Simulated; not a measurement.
**BH7Si2: rigid scan of one bond length**

How does the energy of BH7Si2 change as one bond is stretched? A script is to give a rigid scan of one bond length; the system is BH7Si2. SMILES: [SiH3]B[SiH3].

Program: an electronic-structure code through its Python package. Level of theory: Hartree-Fock/cc-pVDZ. These are calculated values, not measurements.

### Step 1. The structure

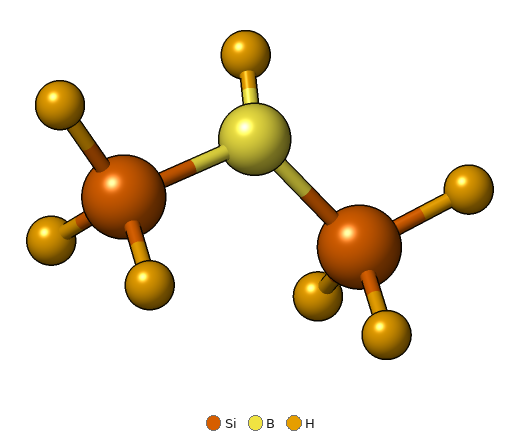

The starting structure, viewed from a chosen angle; silicon orange, boron yellow, hydrogen amber.

Input file bh7si2.xyz:

```xyz
10

Si   -1.13570    0.87180   -0.72800
B     0.62110    0.25170   -0.52230
Si    0.95260   -0.89570    0.98190
H    -1.98630   -0.17950   -1.15440
H    -1.19840    1.95990   -1.78620
H    -1.65870    1.48540    0.53610
H     1.21990   -0.01820   -1.51540
H     0.38670   -2.18680    0.76930
H     0.44210   -0.26650    2.25690
H     2.43980   -1.07330    1.16520
```

### Step 2. The code

run_scan.py

```python
"""Potential curve of BH7Si2 along one bond."""

import dft as az
import numpy as np


def main() -> None:
    geometry = az.Crystal.molecule_from_extxyz("bh7si2.xyz")

    symbols = [site.symbol for site in geometry.cartesian_sites]
    start = np.array([site.position_ang for site in geometry.cartesian_sites])
    axis = (start[0] - start[1]) / np.linalg.norm(start[0] - start[1])
    moving = [0, 3, 4, 5]
    lengths, energies = [1.59, 1.72, 1.87, 2.06, 2.34, 2.81, 3.37, 4.12], []
    for length in lengths:
        xyz = start.copy()
        xyz[moving] += (length - np.linalg.norm(start[0] - start[1])) * axis
        point = az.Crystal.molecule()
        for symbol, xyz in zip(symbols, xyz):
            point = point.atom(symbol, xyz.tolist())
        base = (
            point.calculation()
            .basis(gaussian="cc-pVDZ")
            .functional("HF")
        )
        rep = base.run(threads=1, backend="cpu").report
        energies.append(rep["free_energy_ev"])
        print(f"r = {length:6.3f} A  E = {energies[-1]:.5f} eV  <S^2> = {abs(rep['mean_field']['state']['spin_squared']):.3f}")

    print("energy above the lowest point (eV):", [round(e - min(energies), 3) for e in energies])


if __name__ == "__main__":
    main()
```

### Step 3. The run

Started as:

```sh
$ python run_scan.py
```

Output:

```text
r =  1.590 A  E = -16502.33597 eV  <S^2> = 0.000
r =  1.720 A  E = -16503.91650 eV  <S^2> = 0.000
r =  1.870 A  E = -16504.80101 eV  <S^2> = 0.000
r =  2.060 A  E = -16505.08844 eV  <S^2> = 0.000
r =  2.340 A  E = -16504.70602 eV  <S^2> = 0.000
r =  2.810 A  E = -16503.43267 eV  <S^2> = 0.000
r =  3.370 A  E = -16501.94331 eV  <S^2> = 0.000
r =  4.120 A  E = -16500.43482 eV  <S^2> = 0.000
energy above the lowest point (eV): [2.752, 1.172, 0.287, 0.0, 0.382, 1.656, 3.145, 4.654]
```

Wall time 10 s (1 thread of Intel Xeon Platinum 8259CL at 2.50GHz (Skylake/Cascade Lake), shared host); peak memory 0.21 GiB.

Lines on the test bed's own set-up are left out of the output.

### Step 4. What each run gave

One row for each of the 8 runs:

| run | distance (Å) | energy from run 4 (eV) | SCF cycles | CPU time (s) |
| --- | --- | --- | --- | --- |
| 1 | 1.59 | 2.7525 | 12 | 1.3 |
| 2 | 1.72 | 1.1719 | 10 | 1.2 |
| 3 | 1.87 | 0.2874 | 10 | 1.2 |
| 4 | 2.06 | 0.0000 | 10 | 1.1 |
| 5 | 2.34 | 0.3824 | 10 | 1.1 |
| 6 | 2.81 | 1.6558 | 10 | 1.2 |
| 7 | 3.37 | 3.1451 | 12 | 1.1 |
| 8 | 4.12 | 4.6536 | 20 | 1.2 |

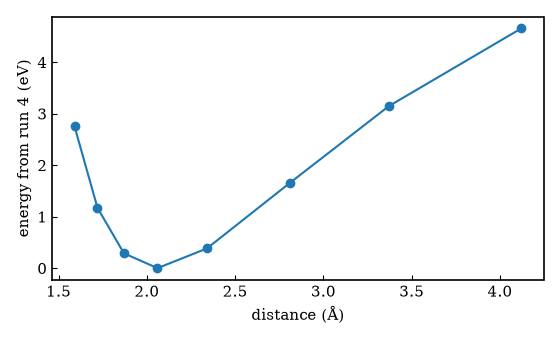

Energy against distance; lines join the points.

### Step 5. What came out

| quantity | value |
| --- | --- |
| runs compared | 8 |
| range of energy | 4.654 eV |
| lowest point, distance (Å) | 2.06 |

What this shows: The lowest point, at 2.06, lies inside the range. The ends stand 2.75 and 4.65 eV above it. The distance scanned is the script's pair 1, 0. Notes:
- The rest of the molecule is held rigid at a force-field or estimated start geometry, and the basis set is modest; single-reference methods fail as a bond breaks.
- The orbitals are restricted, so S² is zero by construction.
- Toward dissociation an unrestricted state lies under the restricted one, by 1 to 2 eV or more.
